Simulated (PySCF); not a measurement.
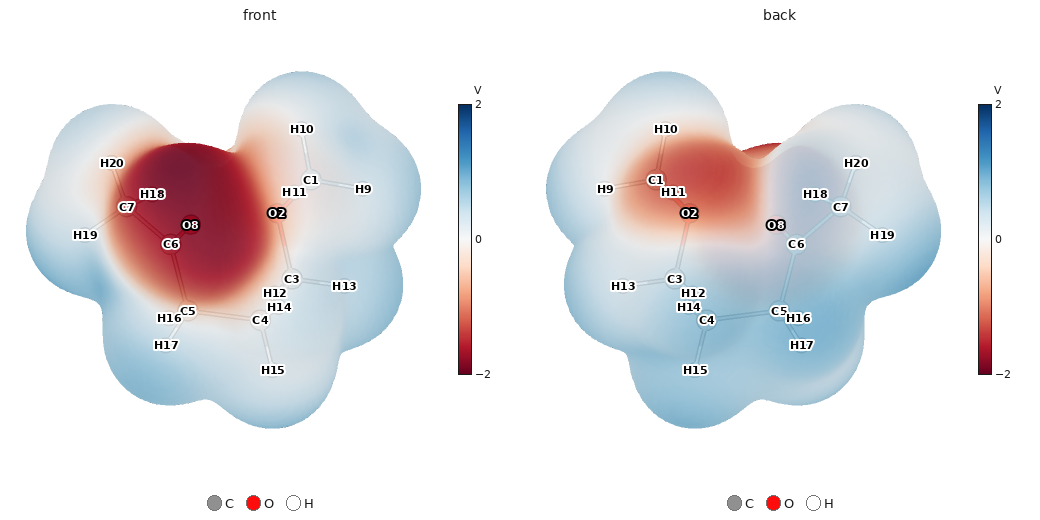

*C$_{6}$H$_{12}$O$_{2}$ (SMILES COCCCC(C)=O). The electrostatic potential painted on the density surface at 0.002 e/bohr³, seen from the front and from behind; red is negative and blue positive.*

Geometry: GFN2-xTB.

Computed with B97-2/pcSseg-1, SCF density, in a cyclohexane solvent model, non-relativistic (PySCF 2.14.0).

```xyz
20

C    -1.7254    1.1502    0.8172
O    -0.8902    0.0658    1.1503
C    -1.1384   -1.1179    0.4289
C    -0.5754   -1.1082   -0.9960
C     0.9261   -0.8161   -0.9755
C     1.1740    0.6296   -0.5803
C     2.1661    0.8299    0.5314
O     0.6210    1.5423   -1.1431
H    -2.7809    0.8548    0.8407
H    -1.5456    1.9130    1.5725
H    -1.4856    1.5632   -0.1674
H    -0.6502   -1.9082    1.0084
H    -2.2188   -1.3242    0.3972
H    -1.0756   -0.3413   -1.5898
H    -0.7693   -2.0801   -1.4525
H     1.4369   -1.4961   -0.2942
H     1.3304   -0.9528   -1.9816
H     1.7276    0.4426    1.4490
H     3.0803    0.2779    0.3246
H     2.3878    1.8863    0.6570
```

Q: Which sites attract a positive test charge, and which a negative one?

A: A positive charge is drawn to the negative regions and a negative charge to the positive ones. The most negative region (about −1.9 V, or −44 kcal/mol for a unit charge) lies over O8, the most positive (about +0.9 V, or +21 kcal/mol for a unit charge) over H16 and H19. O8 is a likely acceptor of a hydrogen bond.

Q: What dipole moment does the calculation give?

A: Its dipole moment is 2.52 D.

Cost: the B97-2/pcSseg-1 NMR shielding run behind this (20 atoms in its input) took 39 s (wall time) on one thread of Intel Xeon Platinum 8488C, with a peak memory of 1 GiB. The host was shared with other jobs, which can slow a run.
